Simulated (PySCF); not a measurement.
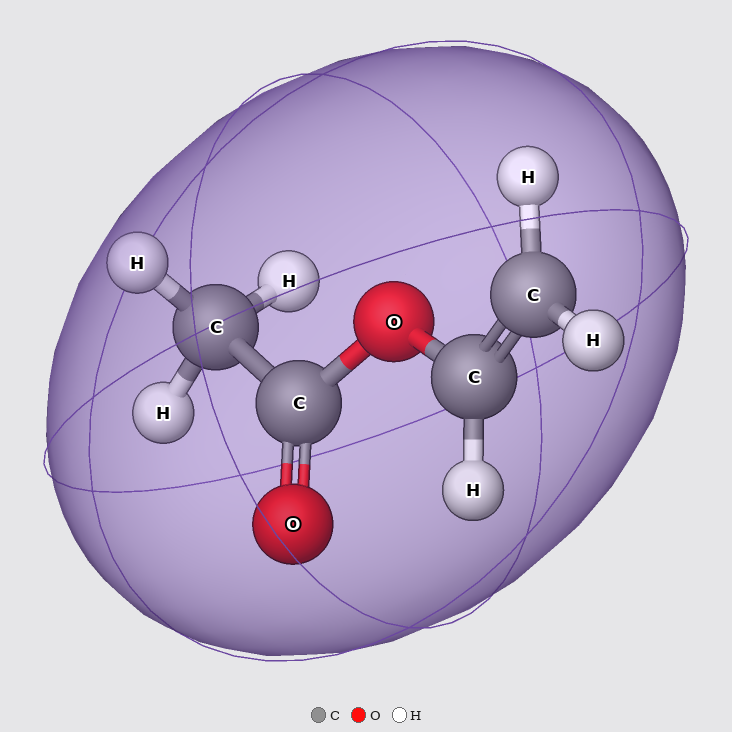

The ellipsoid shows the static dipole polarisability: its half-axes are proportional to the principal values. Geometry: a frame of a GFN2-xTB molecular-dynamics simulation, not a minimum. Method: PBE0/def2-SVPD (PySCF 2.14.0).

How large and how anisotropic is the polarisability?

Answer. Principal values 41.4, 54.7, 82.2 bohr³; mean 59.4 bohr³ (8.81 Å³); anisotropy 36.1 bohr³, so the longest axis is 1.99 times the shortest.

Time and hardware: the TDDFT PBE0/def2-SVPD run behind this (12 atoms in its input) needed 13 s of wall time on one thread of AMD EPYC 7R43, with a peak memory of 0.73 GiB. The host was shared with other jobs.
